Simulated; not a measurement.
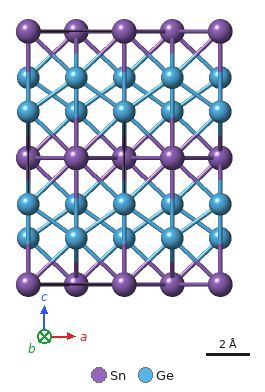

Crystalline SnGe₂ (a generated structure, set up in Fmmm), before the relaxation. The picture is a ball-and-stick view of the conventional cell (4 times the calculation's cell), repeated 2 × 1 × 1 with one cell outlined, seen along the b axis. Lengths and directions refer to the drawn axes.

Level of theory: DFT PBE, scalar-relativistic, plane waves, PAW.

Input file:
```yaml
crystal:
  lattice:
    - [0.0, 2.4722972609, 5.9456497049]
    - [2.2546211943, 0.0, 5.9456497049]
    - [2.2546211943, 2.4722972609, 0.0]
  atoms:
    - { symbol: Sn, position: [0.0, 0.0, 0.0] }
    - { symbol: Ge, position: [0.6826632057, 0.6826632057, 0.3173367943] }
    - { symbol: Ge, position: [0.3173367943, 0.3173367943, 0.6826632057] }
basis:
  ecutwfc: 420
kpoints:
  mp_grid: { grid: [14, 14, 14] }
hamiltonian:
  xc: pbe
scf:
  occupations: { method: gaussian, width: 0.1 }
output:
  forces: true
  stress: true
  eigenvalues: true
  write_density: true
  write_potential: true
  elf: true
  volumetric_format: npy
relax:
  adjacent_minimum: "off"
  f_tol: 0.01
  max_steps: 80
  cell: { stress_tol: 0.05 }
```

Launched with:
```bash
dft run input.yaml --threads 1 --pin off --max-ram 2560MiB --backend cpu --events-out ev --progress --plain --runs-dir out
```

**What does the optimiser find from here?**

The largest moves relative to the cell, 0.045 Å, are those of Ge2 and Ge3. Ge2 goes along +c. Sn stays in place. The drawn cell changes as follows: a 4.509 → 4.896 Å (+8.6 %), b 4.945 → 4.897 Å (−1.0 %), c 11.891 → 11.018 Å (−7.3 %); the volume changes by −0.4 %. Near-neighbour distances that change, for instance: Sn1–Ge2 3.774 → 3.452 Å, Ge2–Ge3 2.946 → 2.818 Å, Sn1–Sn1 3.346 → 3.462 Å, Sn1–Ge2 (another image) 3.291 → 3.198 Å. Bond angles that change, for instance: Ge2–Ge3–Ge2 109.2° → 120.6°, Sn1–Ge3–Ge2 79.3° → 69.7°, Sn1–Ge3–Sn1 92.1° → 99.9°. The space group (tolerance 0.01 Å) goes from Fmmm (No. 69) to I4/mmm (No. 139). After 9 accepted moves (12 points after the start) the energy has fallen by 23.6 meV per cell of the calculation. The largest force component goes from 0.012 to 0.00015 eV/Å. The pressure goes from 0.46 to 0.01 GPa. The line search rejected the trial step at point 6 of the run, counted from 0. The SCF was repeated twice at an unchanged geometry on a basis and grid sized afresh for the cell, which shifted the energy by 0.7 meV per cell of the calculation at most. The run took 6.2 min on 1 thread of Intel(R) Xeon(R) Platinum 8488C (Sapphire Rapids), on a shared host, peak memory 0.91 GiB.

The structure at the end:

```xyz
3
Lattice="0.0000 2.4486 5.5092 2.4479 0.0000 5.5092 2.4479 2.4486 0.0000" Properties=species:S:1:pos:R:3 pbc="T T T"
Sn    2.4479    2.4486   11.0183
Ge    2.4479    2.4486    7.5663
Ge    2.4479    2.4486    3.4520
```

After the run, drawn alike:

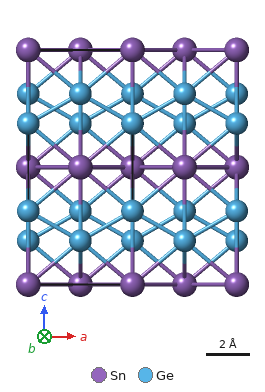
